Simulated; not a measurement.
Single-point calculation of Al31GeN32 (part 1 of 2)

System: Al31GeN32 (defect cell, 64 atoms in the cell).
Method: DFT, HSE06, PAW, plane waves (unnamed code).

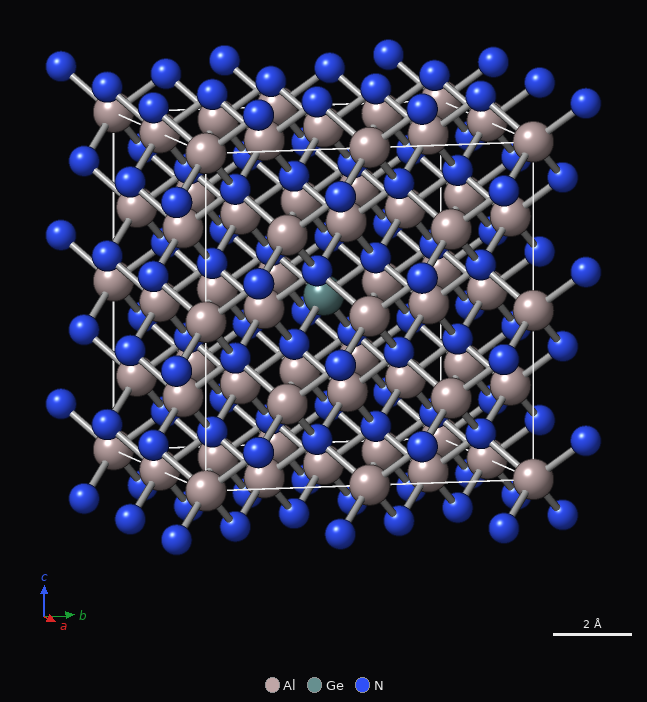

**Figure 1.** The input geometry (ball-and-stick view of the cell of the calculation, seen slightly off an axis; bonded neighbours outside the cell are drawn too). Near neighbours in the crystal (not all of them lie inside the picture): Al has 4 N at 1.88 to 1.94 Å; Ge has 4 N at 1.88 to 1.90 Å; N has 4 Al at 1.88 to 1.91 Å; N has 3 Al at 1.92 to 1.94 Å and 1 Ge at 1.88 to 1.90 Å.

**Input**
```yaml
crystal:
  lattice:
    - [8.755444, 0.000000, 0.000000]
    - [0.000000, 8.755444, 0.000000]
    - [0.000000, 0.000000, 8.755444]
  atoms:
    - { symbol: Al, position: [0.999167, 0.000567, 0.000256] }
    - { symbol: Al, position: [0.999044, 0.000772, 0.500236] }
    - { symbol: Al, position: [0.999041, 0.500544, 0.000433] }
    - { symbol: Al, position: [0.998961, 0.500659, 0.500337] }
    - { symbol: Al, position: [0.499025, 0.000809, 0.000480] }
    - { symbol: Al, position: [0.499077, 0.000829, 0.500326] }
    - { symbol: Al, position: [0.499061, 0.500653, 0.000509] }
    - { symbol: Al, position: [0.250078, 0.248997, 0.000308] }
    - { symbol: Al, position: [0.248724, 0.247231, 0.498425] }
    - { symbol: Al, position: [0.250250, 0.749510, 0.000536] }
    - { symbol: Al, position: [0.248864, 0.750881, 0.502351] }
    - { symbol: Al, position: [0.750596, 0.249150, 0.000366] }
    - { symbol: Al, position: [0.752048, 0.247680, 0.502195] }
    - { symbol: Al, position: [0.750710, 0.749671, 0.000392] }
    - { symbol: Al, position: [0.752502, 0.751145, 0.498525] }
    - { symbol: Al, position: [0.250070, 0.000635, 0.248677] }
    - { symbol: Al, position: [0.250252, 0.000866, 0.749187] }
    - { symbol: Al, position: [0.248711, 0.498757, 0.246913] }
    - { symbol: Al, position: [0.248848, 0.502691, 0.750550] }
    - { symbol: Al, position: [0.750609, 0.000685, 0.248832] }
    - { symbol: Al, position: [0.750751, 0.000713, 0.749358] }
    - { symbol: Al, position: [0.752069, 0.502511, 0.247369] }
    - { symbol: Al, position: [0.752528, 0.498847, 0.750834] }
    - { symbol: Al, position: [0.999211, 0.249241, 0.248943] }
    - { symbol: Al, position: [0.999252, 0.249251, 0.749476] }
    - { symbol: Al, position: [0.999239, 0.749789, 0.248924] }
    - { symbol: Al, position: [0.999218, 0.749745, 0.749413] }
    - { symbol: Al, position: [0.497298, 0.247843, 0.247521] }
    - { symbol: Al, position: [0.501066, 0.247365, 0.750815] }
    - { symbol: Al, position: [0.501057, 0.751132, 0.247043] }
    - { symbol: Al, position: [0.497189, 0.751171, 0.750854] }
    - { symbol: Ge, position: [0.498071, 0.501980, 0.501667], spin: 0.2 }
    - { symbol: N, position: [0.124766, 0.125247, 0.124923] }
    - { symbol: N, position: [0.125027, 0.125558, 0.624970] }
    - { symbol: N, position: [0.125026, 0.625304, 0.125233] }
    - { symbol: N, position: [0.124736, 0.625077, 0.624767] }
    - { symbol: N, position: [0.625082, 0.125624, 0.125312] }
    - { symbol: N, position: [0.625030, 0.125143, 0.624785] }
    - { symbol: N, position: [0.625044, 0.625096, 0.124820] }
    - { symbol: N, position: [0.624839, 0.624646, 0.624319], spin: 0.2 }
    - { symbol: N, position: [0.375017, 0.375024, 0.124816] }
    - { symbol: N, position: [0.375735, 0.375352, 0.624028], spin: 0.2 }
    - { symbol: N, position: [0.374894, 0.875011, 0.125218] }
    - { symbol: N, position: [0.375112, 0.875349, 0.624731] }
    - { symbol: N, position: [0.874611, 0.375026, 0.125264] }
    - { symbol: N, position: [0.874965, 0.375147, 0.624810] }
    - { symbol: N, position: [0.874943, 0.875309, 0.124966] }
    - { symbol: N, position: [0.874772, 0.875067, 0.625018] }
    - { symbol: N, position: [0.375015, 0.125130, 0.374722] }
    - { symbol: N, position: [0.374901, 0.125540, 0.874697] }
    - { symbol: N, position: [0.375733, 0.624339, 0.375022], spin: 0.2 }
    - { symbol: N, position: [0.375116, 0.625046, 0.875025] }
    - { symbol: N, position: [0.874610, 0.125580, 0.374688] }
    - { symbol: N, position: [0.874947, 0.125294, 0.874974] }
    - { symbol: N, position: [0.874963, 0.625133, 0.374843] }
    - { symbol: N, position: [0.874776, 0.625357, 0.874754] }
    - { symbol: N, position: [0.125191, 0.375328, 0.375006] }
    - { symbol: N, position: [0.125390, 0.375271, 0.874481] }
    - { symbol: N, position: [0.125388, 0.874791, 0.374950] }
    - { symbol: N, position: [0.125190, 0.875135, 0.874799] }
    - { symbol: N, position: [0.623432, 0.376630, 0.376322], spin: 0.2 }
    - { symbol: N, position: [0.624810, 0.375357, 0.874630] }
    - { symbol: N, position: [0.624798, 0.874943, 0.375040] }
    - { symbol: N, position: [0.624939, 0.874935, 0.874612] }
  symmetry: { detect: false }
kpoints:
  mp_grid: { grid: [1, 1, 1], shift: [0.25, 0.25, 0.25] }
hamiltonian:
  xc: hse06
magnetization:
  spin_polarized: true
scf:
  occupations: { method: fermi_dirac, width: 0.01 }
output:
  forces: true
  eigenvalues: true
  populations: true
  eigenstates: { kpoints: [[0.25, 0.25, 0.25]], e_range: [-6.0, 6.0], localisation: true }
```

Hardware: 8 threads of Intel Xeon, 18 GiB of memory available, shared host.

Run as:
```bash
dft run in.yaml --threads 8 --pin off --max-ram 17100MiB --runs-dir r --events-out ev --progress --plain
```

**The program's output**
```
Pseudopotentials: kind: paw
Functional definition: HSE06
  parameter a = 0.25
  parameter omega = 0.11/bohr
  exchange = pbe_x - a*pbe_x_sr(omega) + a*exact_x_sr(omega)
  correlation = pbe_c
Crystal: 64 atoms, lattice volume = 671.173 Å³
Basis set: ecut = 420 eV, 13205 PW (Γ), exchange–correlation on 120×120×120 points (8 copies of the dense FFT grid, shifted against one another)
Bands: 198, of which v1, the nominal top of the filled ones, is band 134 counted from 1 (133 counted from 0)
Symmetry: 1 space group operations
k-points: 1
Non-local potential: Al, projectors of the file, l = 0: 2, l = 1: 2, l = 2: 1
Non-local potential: Ge, projectors of the file, l = 0: 2, l = 1: 2, l = 2: 3, l = 3: 1
Non-local potential: N, projectors of the file, l = 0: 2, l = 1: 2, l = 2: 1
PAW form: soft (Blöchl's): semilocal exchange-correlation on the pseudo side does not see the compensation charge
PAW frozen core: Al, regenerated for the run's functional, and the local potential with it (the file was generated under x = pbe(κ = 0.804, μ = 0.2195149727645171), c = pbe(β = 0.06672455060314922))
PAW frozen core: Ge, regenerated for the run's functional, and the local potential with it (the file was generated under x = pbe(κ = 0.804, μ = 0.2195149727645171), c = pbe(β = 0.06672455060314922))
PAW frozen core: N, regenerated for the run's functional, and the local potential with it (the file was generated under x = pbe(κ = 0.804, μ = 0.2195149727645171), c = pbe(β = 0.06672455060314922))
PAW one-centre angular grid: Al, 110 points (default); XC on 64 Gauss nodes
PAW one-centre angular grid: Ge, 590 points (default); XC on 64 Gauss nodes
PAW one-centre angular grid: N, 110 points (default); XC on 64 Gauss nodes
Initial density: superposition of atomic densities (chi_scale 0.1, normalization cell, long waves kept (reshape's long-wave potential 0.04 eV rms))
Starting moments: Σ|m| = 1 μB on 5 of 64 sites
Initial wavefunctions: pseudopotential atomic-orbital guess
Functional: x = pbe(κ = 0.804, μ = 0.2195149727645171), c = pbe(β = 0.06672455060314922), warm-up for x = pbe(κ = 0.804, μ = 0.2195149727645171) + 0.25 (exact − pbe) at short range (hse, ω = 0.20786987370883472 Å⁻¹), c = pbe(β = 0.06672455060314922); HSE06 as pw.x's `hse` composes it (authors' and Libxc's form: `xc: wpbeh`)
iter 1 solved again at ethr=5.90e-2 eV; its pass at ethr=1.00e-1 eV (dr2=1.58e2 eV) is discarded
SCF iter   1: F=—  HF=-33372.718288 eV  |F-HF|=—  |Δ(HF+E_count)|=         —  Δρ=7.03e-2 (↑6.87e-2 ↓7.03e-2)  dr2=1.58e2  dr2_m=1.42e-1  M=0.477 μB ∫|m|=0.543 μB  β_m=0.30  ethr=5.90e-2  ⟨swp⟩=2.0  Hψ=2272  notcnv=0
preconditioner: auto → Kerker (q_TF=auto, 2.340 Å⁻¹)  [metal: Δε(μ)=0.021 eV  Ē_g=14.300 eV  σ=0.010 eV  W_gap=0.48  n_scr=146 (ndim 8)  ℏωp=23.0 eV  f_vac=0.000  D(μ)=38.61/eV (n_scr^D=388)]
spin=Collinear: Kerker preconditioning applied to the charge; magnetization (m = ρ↑ − ρ↓) channel mixes plain (no charge-response kernel on spin).
SCF iter   2: F=—  HF=-33340.640681 eV  |F-HF|=—  |Δ(HF+E_count)|=    3.21e1  Δρ=4.05e-2 (↑3.90e-2 ↓4.05e-2)  dr2=5.47e1  dr2_m=7.75e-2  M=0.614 μB ∫|m|=0.672 μB  β_m=0.30  ethr=5.90e-2  ⟨swp⟩=2.0  Hψ=792  notcnv=0
preconditioner: auto → none  [insulator: Δε(μ)=0.029 eV  Ē_g=13.735 eV  σ=0.010 eV  W_gap=0.61  n_scr=146 (ndim 8)  ℏωp=23.0 eV  f_vac=0.000  D(μ)=31.16/eV (n_scr^D=256)]
iter 3 solved again at ethr=1.50e-3 eV; its pass at ethr=2.05e-2 eV (dr2=4.00e0 eV) is discarded
SCF iter   3: F=—  HF=-33327.998076 eV  |F-HF|=—  |Δ(HF+E_count)|=    1.26e1  Δρ=1.86e-2 (↑1.84e-2 ↓1.86e-2)  dr2=4.07e0  dr2_m=4.25e-2  M=0.924 μB ∫|m|=0.942 μB  β_m=0.30  ethr=1.50e-3  ⟨swp⟩=4.5  Hψ=1992  notcnv=0  defer=2
SCF iter   4: F=—  HF=-33327.645574 eV  |F-HF|=—  |Δ(HF+E_count)|=   3.53e-1  Δρ=6.98e-3 (↑6.83e-3 ↓6.98e-3)  dr2=1.27e0  dr2_m=2.45e-2  M=0.994 μB ∫|m|=1.014 μB  β_m=0.30  ethr=1.50e-3  ⟨swp⟩=7.0  Hψ=1006  notcnv=0  defer=2
SCF iter   5: F=—  HF=-33327.519297 eV  |F-HF|=—  |Δ(HF+E_count)|=   1.26e-1  Δρ=2.82e-3 (↑2.63e-3 ↓2.82e-3)  dr2=1.55e-1  dr2_m=1.35e-2  M=1.000 μB ∫|m|=1.025 μB  β_m=0.30  ethr=4.74e-4  ⟨swp⟩=7.0  Hψ=932  notcnv=0
SCF iter   6: F=—  HF=-33327.494577 eV  |F-HF|=—  |Δ(HF+E_count)|=   2.47e-2  Δρ=1.35e-3 (↑1.35e-3 ↓1.15e-3)  dr2=3.45e-3  dr2_m=7.69e-3  M=1.000 μB ∫|m|=1.039 μB  β_m=0.30  ethr=5.80e-5  ⟨swp⟩=7.0  Hψ=1201  notcnv=0  defer=4
SCF iter   7: F=—  HF=-33327.503101 eV  |F-HF|=—  |Δ(HF+E_count)|=   8.52e-3  Δρ=9.85e-4 (↑9.85e-4 ↓8.33e-4)  dr2=1.23e-3  dr2_m=4.43e-3  M=1.000 μB ∫|m|=1.054 μB  β_m=0.30  ethr=1.29e-6  ⟨swp⟩=7.0  Hψ=1190  notcnv=0  defer=3
Mixer restart at iter 7: flushing history
spin-set hold released at iteration 7 (site moments contracting): the magnetisation degrees of freedom join the quasi-Newton model from the next iteration; the mixer history was flushed
SCF iter   8: F=—  HF=-33327.507698 eV  |F-HF|=—  |Δ(HF+E_count)|=   4.60e-3  Δρ=7.15e-4 (↑7.15e-4 ↓6.49e-4)  dr2=4.14e-4  dr2_m=2.56e-3  M=1.000 μB ∫|m|=1.067 μB  β_m=0.65  ethr=4.61e-7  ⟨swp⟩=4.5  Hψ=834  notcnv=0  defer=2
SCF iter   9: F=—  HF=-33327.514681 eV  |F-HF|=—  |Δ(HF+E_count)|=   6.98e-3  Δρ=2.45e-4 (↑2.45e-4 ↓1.30e-4)  dr2=7.44e-4  dr2_m=1.20e-4  M=1.000 μB ∫|m|=1.119 μB  β_m=0.56  ethr=1.55e-7  ⟨swp⟩=7.0  Hψ=1426  notcnv=0  defer=1
SCF iter  10: F=—  HF=-33327.514775 eV  |F-HF|=—  |Δ(HF+E_count)|=   9.45e-5  Δρ=8.70e-5 (↑7.70e-5 ↓8.70e-5)  dr2=1.26e-4  dr2_m=2.90e-5  M=1.000 μB ∫|m|=1.130 μB  β_m=0.53  ethr=1.55e-7  ⟨swp⟩=5.5  Hψ=974  notcnv=0  defer=1
SCF iter  11: F=—  HF=-33327.514786 eV  |F-HF|=—  |Δ(HF+E_count)|=   1.10e-5  Δρ=5.06e-5 (↑3.52e-5 ↓5.06e-5)  dr2=7.99e-6  dr2_m=9.96e-6  M=1.000 μB ∫|m|=1.134 μB  β_m=0.60  ethr=4.72e-8  ⟨swp⟩=4.0  Hψ=810  notcnv=0  defer=1
SCF iter  12: F=-33327.514798 eV  HF=-33327.514800 eV  |F-HF|=1.40e-6  |Δ(HF+E_count)|=   1.35e-5  Δρ=1.52e-5 (↑1.52e-5 ↓9.34e-6)  dr2=2.09e-6  dr2_m=5.72e-7  M=1.000 μB ∫|m|=1.138 μB  ethr=2.99e-9  ⟨swp⟩=5.0  Hψ=984  notcnv=0  defer=1
SCF 1 stopped early in 12 iterations: F = -33327.514798 eV  dr2 = 2.09e-6
  greatest PAW one-centre occupation: 0.999 electrons in one spin orbital (limit 2), on the Ge atom at site 31 (counted from 0), in its partial waves of l = 2
Initial density: handed on by an earlier stage of this run
Starting moments: Σ|m| = 1 μB on 5 of 64 sites; this step starts from the density that it was given
Initial wavefunctions: those handed on with the density
Functional: x = pbe(κ = 0.804, μ = 0.2195149727645171) + 0.25 (exact − pbe) at short range (hse, ω = 0.20786987370883472 Å⁻¹), c = pbe(β = 0.06672455060314922); HSE06 as pw.x's `hse` composes it (authors' and Libxc's form: `xc: wpbeh`)
Exchange kernel: α = 0.2500, screened, ω = 0.2079 Å⁻¹, Wigner–Seitz truncation, v(0) = 833.9805 eV·Å³, q-mesh 1×1×1, nearest image of the exchange supercell L = 8.76 Å, pair-density grid 45×45×45, without the augmentation charges, whose exchange is taken in its separable form (sized by the pseudopotential files, 60×60×60 at the most)
Frozen-core exchange: fock
SCF iter   1: F=—  HF=-33342.343241 eV  |F-HF|=—  |Δ(HF+E_count)|=         —  Δρ=3.39e-3 (↑3.39e-3 ↓3.36e-3)  dr2=1.44e-1  dr2_m=3.64e-5  M=1.000 μB ∫|m|=1.166 μB  β_m=0.30  ethr=7.84e-9  ⟨swp⟩=18.0  Hψ=3377  notcnv=0
preconditioner: auto → none  [insulator: Δε(μ)=0.511 eV  Ē_g=15.157 eV  σ=0.010 eV  W_gap=1.00  n_scr=146 (ndim 8)  ℏωp=23.0 eV  f_vac=0.000  D(μ)=0.00/eV (n_scr^D=0)]
SCF iter   2: F=—  HF=-33342.399730 eV  |F-HF|=—  |Δ(HF+E_count)|=   5.65e-2  Δρ=2.52e-3 (↑2.52e-3 ↓2.50e-3)  dr2=7.89e-2  dr2_m=2.95e-5  M=1.000 μB ∫|m|=1.172 μB  β_m=0.56  ethr=7.84e-9  ⟨swp⟩=9.0  Hψ=1910  notcnv=0  defer=2
SCF iter   3: F=—  HF=-33342.363740 eV  |F-HF|=—  |Δ(HF+E_count)|=   3.60e-2  Δρ=3.47e-4 (↑3.47e-4 ↓3.14e-4)  dr2=3.33e-3  dr2_m=4.82e-6  M=1.000 μB ∫|m|=1.184 μB  β_m=0.57  ethr=7.84e-9  ⟨swp⟩=7.0  Hψ=1821  notcnv=0  defer=2
SCF iter   4: F=—  HF=-33342.363084 eV  |F-HF|=—  |Δ(HF+E_count)|=   6.55e-4  Δρ=9.16e-5 (↑9.16e-5 ↓8.39e-5)  dr2=6.94e-4  dr2_m=3.14e-6  M=1.000 μB ∫|m|=1.185 μB  β_m=0.53  ethr=7.84e-9  ⟨swp⟩=6.0  Hψ=1736  notcnv=0  defer=2
SCF iter   5: F=—  HF=-33342.362917 eV  |F-HF|=—  |Δ(HF+E_count)|=   1.67e-4  Δρ=4.30e-5 (↑3.82e-5 ↓4.30e-5)  dr2=1.09e-4  dr2_m=7.97e-7  M=1.000 μB ∫|m|=1.186 μB  β_m=0.46  ethr=7.84e-9  ⟨swp⟩=6.0  Hψ=1230  notcnv=0
SCF iter   6: F=-33342.362879 eV  HF=-33342.362884 eV  |F-HF|=5.90e-6  |Δ(HF+E_count)|=   3.24e-5  Δρ=2.49e-5 (↑1.76e-5 ↓2.49e-5)  dr2=9.39e-6  dr2_m=4.59e-7  M=1.000 μB ∫|m|=1.186 μB  ethr=7.84e-9  ⟨swp⟩=4.0  Hψ=820  notcnv=0  defer=4
SCF 2 stopped early in 6 iterations: F = -33342.362879 eV  dr2 = 9.39e-6
  Residual-converged pass: ⟨swp⟩=3.0  Hψ=930  notcnv=0  max |occ|·‖R‖ = 4.4e-6 eV (tolerance 6.7e-6 eV)  dr2=9.28e-6  dr2_m=4.65e-7  dr2_onsite=9.31e-7  max |Δocc| = 5.6e-18
  greatest PAW one-centre occupation: 0.998 electrons in one spin orbital (limit 2), on the Ge atom at site 31 (counted from 0), in its partial waves of l = 2
hybrid outer 1: dexx = +9.722e-2 eV, tail = 9.04e-5 eV
SCF iter   1: F=—  HF=-33342.362725 eV  |F-HF|=—  |Δ(HF+E_count)|=         —  Δρ=1.53e-5 (↑1.53e-5 ↓1.15e-5)  dr2=4.12e-6  dr2_m=9.75e-8  M=1.000 μB ∫|m|=1.187 μB  β_m=0.30  ethr=1.69e-7  ⟨swp⟩=9.0  Hψ=996  notcnv=0
preconditioner: auto → none  [insulator: Δε(μ)=0.525 eV  Ē_g=15.162 eV  σ=0.010 eV  W_gap=1.00  n_scr=146 (ndim 8)  ℏωp=23.0 eV  f_vac=0.000  D(μ)=0.00/eV (n_scr^D=0)]
SCF iter   2: F=—  HF=-33342.362726 eV  |F-HF|=—  |Δ(HF+E_count)|=   1.22e-6  Δρ=1.18e-5 (↑1.18e-5 ↓8.75e-6)  dr2=1.92e-6  dr2_m=7.71e-8  M=1.000 μB ∫|m|=1.187 μB  β_m=0.47  ethr=1.47e-9  ⟨swp⟩=4.5  Hψ=936  notcnv=0  defer=4
SCF iter   3: F=—  HF=-33342.362726 eV  |F-HF|=—  |Δ(HF+E_count)|=   1.64e-8  Δρ=6.29e-6 (↑4.37e-6 ↓6.29e-6)  dr2=4.88e-7  dr2_m=2.51e-8  M=1.000 μB ∫|m|=1.187 μB  β_m=0.43  ethr=7.14e-10  ⟨swp⟩=5.0  Hψ=937  notcnv=0  defer=4
SCF iter   4: F=—  HF=-33342.362726 eV  |F-HF|=—  |Δ(HF+E_count)|=   1.38e-7  Δρ=3.79e-6 (↑2.59e-6 ↓3.79e-6)  dr2=8.97e-8  dr2_m=1.62e-8  M=1.000 μB ∫|m|=1.187 μB  β_m=0.65  ethr=1.70e-10  ⟨swp⟩=3.0  Hψ=741  notcnv=0  defer=11
SCF iter   5: F=—  HF=-33342.362726 eV  |F-HF|=—  |Δ(HF+E_count)|=   4.43e-8  Δρ=2.04e-6 (↑2.04e-6 ↓1.21e-6)  dr2=7.62e-8  dr2_m=2.90e-9  M=1.000 μB ∫|m|=1.187 μB  β_m=0.56  ethr=3.32e-11  ⟨swp⟩=6.0  Hψ=1171  notcnv=0  defer=4
SCF iter   6: F=—  HF=-33342.362726 eV  |F-HF|=—  |Δ(HF+E_count)|=   2.11e-8  Δρ=9.08e-7 (↑9.08e-7 ↓5.25e-7)  dr2=1.28e-8  dr2_m=7.20e-10  M=1.000 μB ∫|m|=1.187 μB  β_m=0.57  ethr=2.77e-11  ⟨swp⟩=4.0  Hψ=689  notcnv=0  defer=6
SCF iter   7: F=—  HF=-33342.362726 eV  |F-HF|=—  |Δ(HF+E_count)|=   3.19e-9  Δρ=2.84e-7 (↑2.01e-7 ↓2.84e-7)  dr2=5.30e-10  dr2_m=2.46e-10  M=1.000 μB ∫|m|=1.187 μB  β_m=0.69  ethr=4.70e-12  ⟨swp⟩=6.0  Hψ=921  notcnv=0  defer=4
SCF iter   8: F=-33342.362726 eV  HF=-33342.362726 eV  |F-HF|=1.82e-10  |Δ(HF+E_count)|=  1.75e-10  Δρ=1.28e-7 (↑7.11e-8 ↓1.28e-7)  dr2=2.02e-10  dr2_m=2.87e-11  M=1.000 μB ∫|m|=1.187 μB  ethr=1.51e-12 (applied; sched 1.00e-12)  ⟨swp⟩=6.5  Hψ=675  notcnv=0
SCF 3 converged in 8 iterations: F = -33342.362726 eV  dr2 = 2.02e-10
  Residual-converged pass: ⟨swp⟩=3.0  Hψ=706  notcnv=0  max |occ|·‖R‖ = 2.6e-7 eV (tolerance 2.7e-7 eV)  dr2=2.33e-10  dr2_m=3.36e-11  dr2_onsite=2.13e-11  max |Δocc| = 1.9e-20
```
